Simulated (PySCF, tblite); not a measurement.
# C2H7ClF2NPSeSi2, a complex of two parts: infrared bands, NMR shifts, interaction energy and electronic excitations, part 3 of 4

tblite 0.8.0 and PySCF 2.14.0. Atoms count from 0, parts from 1. Earlier steps stand in the parts before.

## 6. Excited states and response: PBE0/def2-SVP

Job settings and geometry (Å):

```
{"job": {"kind": "uv", "xc": "PBE0", "basis": "def2-SVP", "nstates": 6, "ntriplets": 2, "ip": false}, "charge": 0, "multiplicity": 1, "parts": [{"atoms": "0-13", "charge": 0, "multiplicity": 1}, {"atoms": "14-16", "charge": 0, "multiplicity": 1}]}
N     -1.717751    -0.809957     2.432172
C     -1.912141    -0.222164     1.464775
Si    -2.114512     0.692218    -0.165133
P     -0.169752     0.943401    -1.226545
Si     1.440504     0.259013     0.182521
C      1.092673    -1.622614     0.362337
Cl    -0.362915    -2.082901    -0.553357
H     -3.001740    -0.174235    -0.936950
H     -2.736647     1.957880     0.231453
H     -0.018632     2.293916    -0.952668
H      1.459704     0.910287     1.488029
H      2.706709     0.459694    -0.528563
H      0.914987    -1.900914     1.398688
H      1.907373    -2.231862    -0.020564
F      0.581152    -0.476290     3.534448
Se    -0.491495    -1.902788     3.892063
F      0.872841    -2.570732     4.938156
```

Level: TDDFT PBE0/def2-SVP, vertical, gas phase, core orbitals frozen in the response.

The program printed:

```text
coarse grid: 76272 points
cycle   1  E = -4114.6078493052  dE = -1.544e-01  |g| = 8.627e-01  |ddm| = 4.386e+00
cycle   2  E = -4114.1614657839  dE =  4.464e-01  |g| = 1.780e+00  |ddm| = 2.077e+00
cycle   3  E = -4114.7521001266  dE = -5.906e-01  |g| = 1.585e-01  |ddm| = 1.415e+00
cycle   4  E = -4114.7539332388  dE = -1.833e-03  |g| = 1.419e-01  |ddm| = 2.511e-01
cycle   5  E = -4114.7575081789  dE = -3.575e-03  |g| = 4.402e-02  |ddm| = 1.116e-01
cycle   6  E = -4114.7579072452  dE = -3.991e-04  |g| = 1.485e-02  |ddm| = 4.079e-02
cycle   7  E = -4114.7579530274  dE = -4.578e-05  |g| = 3.183e-03  |ddm| = 1.297e-02
cycle   8  E = -4114.7579553544  dE = -2.327e-06  |g| = 7.949e-04  |ddm| = 4.371e-03
final grid: 154824 points
cycle   9  E = -4114.7578679355  dE = -2.470e-08  |g| = 9.603e-04  |ddm| = 2.884e-03
cycle  10  E = -4114.7578677105  dE =  2.250e-07  |g| = 1.334e-03  |ddm| = 2.895e-03
cycle  11  E = -4114.7578682002  dE = -4.897e-07  |g| = 2.107e-04  |ddm| = 1.601e-03
cycle  12  E = -4114.7578682093  dE = -9.123e-09  |g| = 5.557e-05  |ddm| = 1.919e-04
cycle  13  E = -4114.7578682100  dE = -6.830e-10  |g| = 1.487e-05  |ddm| = 4.985e-05
converged SCF energy = -4114.7578682100

Static polarisability (au): isotropic 132.366, principal 101.572 130.127 165.398

Singlet excitations
state   eV       nm        f      main configurations
  1   2.9431    421.3   0.00456   H->L 0.93
  2   4.1776    296.8   0.02579   H->L+1 0.56, H->L+3 0.18, H->L+2 0.16
  3   4.4147    280.8   0.01931   H->L+3 0.50, H->L+1 0.33, H->L+2 0.12
  4   4.7135    263.0   0.00430   H->L+2 0.69, H->L+3 0.28
  5   4.9702    249.5   0.07647   H-1->L 0.96
  6   5.1914    238.8   0.02545   H->L+5 0.46, H->L+6 0.42

Triplet excitations (Tamm-Dancoff, eV): 2.1516 3.5366

== part 1 alone, relaxed ==
coarse grid: 14072 points
cycle   1  E = -1514.2825809772  dE =  4.554e-01  |g| = 3.790e-01  |ddm| = 3.828e+00
cycle   2  E = -1514.1872157399  dE =  9.537e-02  |g| = 7.493e-01  |ddm| = 9.645e-01
cycle   3  E = -1514.3201133850  dE = -1.329e-01  |g| = 1.149e-01  |ddm| = 5.852e-01
cycle   4  E = -1514.3232820947  dE = -3.169e-03  |g| = 2.510e-02  |ddm| = 1.505e-01
cycle   5  E = -1514.3234449900  dE = -1.629e-04  |g| = 8.030e-03  |ddm| = 3.978e-02
cycle   6  E = -1514.3234634201  dE = -1.843e-05  |g| = 1.963e-03  |ddm| = 1.115e-02
cycle   7  E = -1514.3234644456  dE = -1.026e-06  |g| = 4.678e-04  |ddm| = 2.392e-03
final grid: 118536 points
cycle   8  E = -1514.4925990781  dE = -1.389e-05  |g| = 5.241e-03  |ddm| = 2.651e-02
cycle   9  E = -1514.4925935801  dE =  5.498e-06  |g| = 6.926e-03  |ddm| = 1.299e-02
cycle  10  E = -1514.4926064495  dE = -1.287e-05  |g| = 1.310e-03  |ddm| = 7.403e-03
cycle  11  E = -1514.4926068259  dE = -3.764e-07  |g| = 3.829e-04  |ddm| = 1.195e-03
cycle  12  E = -1514.4926068603  dE = -3.441e-08  |g| = 7.054e-05  |ddm| = 3.746e-04
cycle  13  E = -1514.4926068615  dE = -1.183e-09  |g| = 1.771e-05  |ddm| = 1.038e-04
cycle  14  E = -1514.4926068616  dE = -1.164e-10  |g| = 3.798e-06  |ddm| = 3.766e-05
converged SCF energy = -1514.4926068616

Static polarisability (au): isotropic 101.225, principal 88.854 100.980 113.840

Singlet excitations
state   eV       nm        f      main configurations
  1   5.5202    224.6   0.02692   H->L 0.89, H->L+1 0.08
  2   5.9736    207.6   0.04938   H->L+1 0.85
  3   6.2748    197.6   0.01846   H->L+2 0.93
  4   6.4008    193.7   0.00389   H-1->L 0.80
  5   6.6390    186.8   0.00433   H->L+3 0.73, H-2->L 0.13
  6   6.8173    181.9   0.01692   H-1->L+1 0.54, H-2->L 0.29

Triplet excitations (Tamm-Dancoff, eV): 4.9924 5.2272

== part 2 alone, relaxed ==
coarse grid: 17936 points
cycle   1  E = -2600.1441531465  dE = -6.946e-01  |g| = 7.691e-01  |ddm| = 2.031e+00
cycle   2  E = -2599.8106088059  dE =  3.335e-01  |g| = 1.561e+00  |ddm| = 1.584e+00
cycle   3  E = -2600.2562260100  dE = -4.456e-01  |g| = 3.100e-02  |ddm| = 1.056e+00
cycle   4  E = -2600.2564208574  dE = -1.948e-04  |g| = 1.853e-02  |ddm| = 5.385e-02
cycle   5  E = -2600.2564911246  dE = -7.027e-05  |g| = 2.428e-03  |ddm| = 1.447e-02
cycle   6  E = -2600.2564920354  dE = -9.108e-07  |g| = 5.885e-04  |ddm| = 2.540e-03
final grid: 36288 points
cycle   7  E = -2600.2564920855  dE = -7.092e-08  |g| = 6.090e-04  |ddm| = 8.582e-04
cycle   8  E = -2600.2564919721  dE =  1.134e-07  |g| = 9.875e-04  |ddm| = 9.816e-04
cycle   9  E = -2600.2564921422  dE = -1.702e-07  |g| = 1.292e-04  |ddm| = 6.836e-04
cycle  10  E = -2600.2564921444  dE = -2.121e-09  |g| = 1.851e-05  |ddm| = 7.809e-05
cycle  11  E = -2600.2564921444  dE = -4.638e-11  |g| = 1.144e-05  |ddm| = 1.981e-05
converged SCF energy = -2600.2564921444

Static polarisability (au): isotropic 20.339, principal 15.270 21.362 24.386

Singlet excitations
state   eV       nm        f      main configurations
  1   2.6967    459.8   0.00000   H->L 1.00
  2   3.8473    322.3   0.00211   H->L+1 0.99
  3   6.9661    178.0   0.00402   H-1->L 0.96
  4   7.2645    170.7   0.00488   H-3->L 0.98
  5   7.2979    169.9   0.00730   H-2->L 0.54, H-1->L+1 0.41
  6   7.8391    158.2   0.00000   H-3->L+1 0.65, H-4->L 0.34

Triplet excitations (Tamm-Dancoff, eV): 1.7977 2.7102
```

Wall time 3.1 min (1 thread of Intel Xeon at 2.50GHz, shared host); peak memory 1.1 GiB.

The orbitals next to the gap, with their largest atomic shares:

```
orbital     eV                         atoms
 HOMO−3  -8.91     Cl6 72 %, C5 6 %, H13 5 %
 HOMO−2  -8.58   Cl6 62 %, C5 13 %, Si4 12 %
 HOMO−1  -7.78     P3 71 %, Si4 7 %, Si2 6 %
   HOMO  -6.39  Se15 76 %, F16 12 %, F14 8 %
   LUMO  -1.99   Se15 33 %, C1 21 %, N0 15 %
 LUMO+1  -1.10    C1 25 %, N0 21 %, Si2 17 %
 LUMO+2  -0.98   Si2 27 %, Si4 22 %, P3 18 %
```

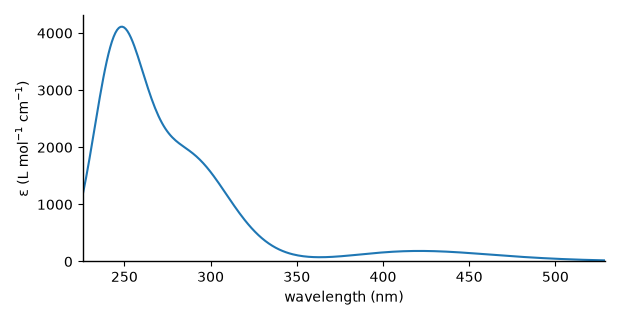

Absorption spectrum: each of the 6 states is a Gaussian band of 0.4 eV half-width at 1/e. Beyond the last state computed it falls off for lack of states.

Further results of this job:

```
           property  computed
  dipole moment (D)      5.19
polarisability (Å³)     19.61
 HOMO–LUMO gap (eV)      4.40
      −ε(HOMO) (eV)      6.39
```

What binding changes (parts relaxed alone, same level, their own basis):

```csv
part,S1 alone (eV),f,α alone (Å³)
1,5.52,0.027,15.00
2,2.70,0.000,3.01
```

## 7. Counterpoise and decomposition: B97-D3(BJ)/def2-SVP

The job, as its differences from that of step 6:

```diff
@@ -1,2 +1,2 @@
-{"job": {"kind": "uv", "xc": "PBE0", "basis": "def2-SVP", "nstates": 6, "ntriplets": 2, "ip": false}, "charge": 0, "multiplicity": 1, "parts": [{"atoms": "0-13", "charge": 0, "multiplicity": 1}, {"atoms": "14-16", "charge": 0, "multiplicity": 1}]}
+{"job": {"kind": "inter", "xc": "B97-D3(BJ)", "basis": "def2-SVP"}, "charge": 0, "multiplicity": 1, "parts": [{"atoms": "0-13", "charge": 0, "multiplicity": 1}, {"atoms": "14-16", "charge": 0, "multiplicity": 1}]}
 N     -1.717751    -0.809957     2.432172
```

Level: B97-D3(BJ)/def2-SVP interaction energy, counterpoise and uncorrected, gas phase.

The program printed:

```text
part 1, own basis, geometry of the cluster
coarse grid: 14072 points
cycle   1  E = -1514.8439449521  dE =  3.856e-01  |g| = 4.532e-01  |ddm| = 3.899e+00
cycle   2  E = -1514.6167209573  dE =  2.272e-01  |g| = 1.045e+00  |ddm| = 1.416e+00
cycle   3  E = -1514.8784560645  dE = -2.617e-01  |g| = 3.098e-01  |ddm| = 9.720e-01
cycle   4  E = -1514.9016166571  dE = -2.316e-02  |g| = 3.879e-02  |ddm| = 3.007e-01
cycle   5  E = -1514.9020555472  dE = -4.389e-04  |g| = 1.650e-02  |ddm| = 7.961e-02
cycle   6  E = -1514.9021405829  dE = -8.504e-05  |g| = 5.582e-03  |ddm| = 2.871e-02
cycle   7  E = -1514.9021498602  dE = -9.277e-06  |g| = 1.317e-03  |ddm| = 7.867e-03
final grid: 118536 points
cycle   8  E = -1515.0718767394  dE = -1.617e-06  |g| = 1.313e-02  |ddm| = 3.861e-02
cycle   9  E = -1515.0717668901  dE =  1.098e-04  |g| = 2.388e-02  |ddm| = 3.960e-02
cycle  10  E = -1515.0719138775  dE = -1.470e-04  |g| = 6.360e-03  |ddm| = 2.619e-02
cycle  11  E = -1515.0719231396  dE = -9.262e-06  |g| = 1.578e-03  |ddm| = 5.180e-03
cycle  12  E = -1515.0719237699  dE = -6.303e-07  |g| = 1.813e-04  |ddm| = 1.599e-03
cycle  13  E = -1515.0719237798  dE = -9.916e-09  |g| = 3.806e-05  |ddm| = 2.980e-04
cycle  14  E = -1515.0719237802  dE = -4.511e-10  |g| = 1.314e-05  |ddm| = 7.976e-05
converged SCF energy = -1515.0719237802

part 2, own basis, geometry of the cluster
coarse grid: 17936 points
cycle   1  E = -2601.6941635465  dE = -6.244e-01  |g| = 9.044e-01  |ddm| = 2.014e+00
cycle   2  E = -2600.1181969670  dE =  1.576e+00  |g| = 2.816e+00  |ddm| = 2.606e+00
cycle   3  E = -2601.8525020504  dE = -1.734e+00  |g| = 1.822e-01  |ddm| = 2.155e+00
cycle   4  E = -2601.8406654081  dE =  1.184e-02  |g| = 3.072e-01  |ddm| = 3.741e-01
cycle   5  E = -2601.8586225199  dE = -1.796e-02  |g| = 6.137e-02  |ddm| = 2.477e-01
cycle   6  E = -2601.8594305438  dE = -8.080e-04  |g| = 9.700e-03  |ddm| = 5.232e-02
cycle   7  E = -2601.8594534746  dE = -2.293e-05  |g| = 1.080e-03  |ddm| = 8.886e-03
cycle   8  E = -2601.8594536378  dE = -1.631e-07  |g| = 3.133e-04  |ddm| = 1.124e-03
final grid: 36288 points
cycle   9  E = -2601.8595104370  dE =  6.487e-09  |g| = 7.948e-04  |ddm| = 1.057e-03
cycle  10  E = -2601.8595095974  dE =  8.396e-07  |g| = 2.182e-03  |ddm| = 2.162e-03
cycle  11  E = -2601.8595105721  dE = -9.747e-07  |g| = 9.249e-05  |ddm| = 1.554e-03
cycle  12  E = -2601.8595105737  dE = -1.625e-09  |g| = 3.058e-05  |ddm| = 1.129e-04
cycle  13  E = -2601.8595105738  dE = -1.287e-10  |g| = 1.500e-05  |ddm| = 3.214e-05
converged SCF energy = -2601.8595105738

part 1, own basis, relaxed alone
coarse grid: 14072 points
cycle   1  E = -1514.8478524135  dE =  3.926e-01  |g| = 4.492e-01  |ddm| = 3.901e+00
cycle   2  E = -1514.6279259404  dE =  2.199e-01  |g| = 1.030e+00  |ddm| = 1.412e+00
cycle   3  E = -1514.8818142835  dE = -2.539e-01  |g| = 3.065e-01  |ddm| = 9.612e-01
cycle   4  E = -1514.9043547524  dE = -2.254e-02  |g| = 3.875e-02  |ddm| = 2.961e-01
cycle   5  E = -1514.9047787502  dE = -4.240e-04  |g| = 1.727e-02  |ddm| = 7.860e-02
cycle   6  E = -1514.9048687374  dE = -8.999e-05  |g| = 5.582e-03  |ddm| = 2.867e-02
cycle   7  E = -1514.9048779536  dE = -9.216e-06  |g| = 1.313e-03  |ddm| = 7.893e-03
final grid: 118536 points
cycle   8  E = -1515.0744443245  dE = -2.558e-06  |g| = 1.339e-02  |ddm| = 3.925e-02
cycle   9  E = -1515.0743325372  dE =  1.118e-04  |g| = 2.407e-02  |ddm| = 4.119e-02
cycle  10  E = -1515.0744835286  dE = -1.510e-04  |g| = 6.281e-03  |ddm| = 2.703e-02
cycle  11  E = -1515.0744925085  dE = -8.980e-06  |g| = 1.665e-03  |ddm| = 5.204e-03
cycle  12  E = -1515.0744932084  dE = -6.999e-07  |g| = 1.887e-04  |ddm| = 1.655e-03
cycle  13  E = -1515.0744932192  dE = -1.078e-08  |g| = 3.712e-05  |ddm| = 3.058e-04
cycle  14  E = -1515.0744932196  dE = -4.316e-10  |g| = 1.322e-05  |ddm| = 7.828e-05
converged SCF energy = -1515.0744932196

part 2, own basis, relaxed alone
coarse grid: 17936 points
cycle   1  E = -2601.7203800413  dE = -5.951e-01  |g| = 8.655e-01  |ddm| = 2.056e+00
cycle   2  E = -2600.6102707710  dE =  1.110e+00  |g| = 2.487e+00  |ddm| = 2.277e+00
cycle   3  E = -2601.8638857852  dE = -1.254e+00  |g| = 9.059e-02  |ddm| = 1.812e+00
cycle   4  E = -2601.8649891427  dE = -1.103e-03  |g| = 6.081e-02  |ddm| = 1.610e-01
cycle   5  E = -2601.8656593208  dE = -6.702e-04  |g| = 9.928e-03  |ddm| = 5.072e-02
cycle   6  E = -2601.8656838537  dE = -2.453e-05  |g| = 2.825e-03  |ddm| = 9.724e-03
cycle   7  E = -2601.8656848640  dE = -1.010e-06  |g| = 1.674e-03  |ddm| = 3.083e-03
final grid: 36288 points
cycle   8  E = -2601.8657741543  dE =  3.854e-06  |g| = 4.798e-03  |ddm| = 4.728e-03
cycle   9  E = -2601.8657400309  dE =  3.412e-05  |g| = 1.404e-02  |ddm| = 1.372e-02
cycle  10  E = -2601.8657786426  dE = -3.861e-05  |g| = 2.855e-04  |ddm| = 1.025e-02
cycle  11  E = -2601.8657786564  dE = -1.378e-08  |g| = 7.194e-05  |ddm| = 2.404e-04
cycle  12  E = -2601.8657786574  dE = -1.080e-09  |g| = 1.009e-05  |ddm| = 6.601e-05
cycle  13  E = -2601.8657786575  dE = -1.819e-11  |g| = 1.041e-06  |ddm| = 8.524e-06
converged SCF energy = -2601.8657786575

cluster
final grid: 154824 points
cycle   1  E = -4116.9326264420  dE = -5.614e-02  |g| = 1.778e-01  |ddm| = 1.192e+00
cycle   2  E = -4116.8704864196  dE =  6.214e-02  |g| = 5.237e-01  |ddm| = 8.201e-01
cycle   3  E = -4116.9418401105  dE = -7.135e-02  |g| = 5.399e-02  |ddm| = 5.728e-01
cycle   4  E = -4116.9424036615  dE = -5.636e-04  |g| = 2.901e-02  |ddm| = 7.548e-02
cycle   5  E = -4116.9425445941  dE = -1.409e-04  |g| = 1.438e-02  |ddm| = 2.822e-02
cycle   6  E = -4116.9425825551  dE = -3.796e-05  |g| = 5.429e-03  |ddm| = 1.397e-02
cycle   7  E = -4116.9425881901  dE = -5.635e-06  |g| = 1.686e-03  |ddm| = 5.555e-03
cycle   8  E = -4116.9425888494  dE = -6.593e-07  |g| = 3.522e-04  |ddm| = 1.897e-03
cycle   9  E = -4116.9425888700  dE = -2.061e-08  |g| = 1.200e-04  |ddm| = 5.300e-04
cycle  10  E = -4116.9425888752  dE = -5.162e-09  |g| = 3.073e-05  |ddm| = 2.517e-04
cycle  11  E = -4116.9425888755  dE = -3.001e-10  |g| = 1.147e-05  |ddm| = 6.105e-05
converged SCF energy = -4116.9425888755

part 1 in the basis of the cluster
final grid: 154824 points
cycle   1  E = -1515.0745132340  dE = -2.603e-03  |g| = 9.417e-03  |ddm| = 3.223e-01
cycle   2  E = -1515.0743975419  dE =  1.157e-04  |g| = 2.444e-02  |ddm| = 2.773e-02
cycle   3  E = -1515.0745308906  dE = -1.333e-04  |g| = 5.360e-03  |ddm| = 1.831e-02
cycle   4  E = -1515.0745384669  dE = -7.576e-06  |g| = 6.696e-04  |ddm| = 5.856e-03
cycle   5  E = -1515.0745385864  dE = -1.195e-07  |g| = 3.152e-04  |ddm| = 1.573e-03
cycle   6  E = -1515.0745386226  dE = -3.622e-08  |g| = 6.774e-05  |ddm| = 6.630e-04
cycle   7  E = -1515.0745386241  dE = -1.514e-09  |g| = 1.799e-05  |ddm| = 1.244e-04
cycle   8  E = -1515.0745386242  dE = -9.231e-11  |g| = 6.279e-06  |ddm| = 2.728e-05
converged SCF energy = -1515.0745386242

part 2 in the basis of the cluster
final grid: 154824 points
cycle   1  E = -2601.8644319071  dE = -4.915e-03  |g| = 2.263e-02  |ddm| = 4.629e-01
cycle   2  E = -2601.8638783676  dE =  5.535e-04  |g| = 5.799e-02  |ddm| = 5.635e-02
cycle   3  E = -2601.8645193133  dE = -6.409e-04  |g| = 5.399e-03  |ddm| = 4.484e-02
cycle   4  E = -2601.8645243666  dE = -5.053e-06  |g| = 2.387e-03  |ddm| = 6.008e-03
cycle   5  E = -2601.8645254088  dE = -1.042e-06  |g| = 9.841e-04  |ddm| = 2.515e-03
cycle   6  E = -2601.8645255724  dE = -1.636e-07  |g| = 1.051e-04  |ddm| = 6.449e-04
cycle   7  E = -2601.8645255757  dE = -3.269e-09  |g| = 1.392e-05  |ddm| = 1.483e-04
cycle   8  E = -2601.8645255757  dE = -3.547e-11  |g| = 2.154e-06  |ddm| = 1.845e-05
converged SCF energy = -2601.8645255757

Interaction energy (kcal/mol)
  counterpoise       -8.547
  uncorrected       -13.340
  dispersion part    -6.335
  deformation         5.711
  binding            -2.836

Decomposition of the uncorrected value (kcal/mol)
  electrostatic     -40.971
  Pauli              75.449
  orbital           -41.483
  dispersion         -6.335

Charge of each part in the cluster: 0.102 -0.102
```

It took 3.6 min on 1 thread of Intel Xeon at 2.50GHz, shared host; peak memory 0.84 GiB.

In short: -8.55 kcal/mol with counterpoise, basis-set superposition error 4.79.

(Continued in part 4 of 4.)
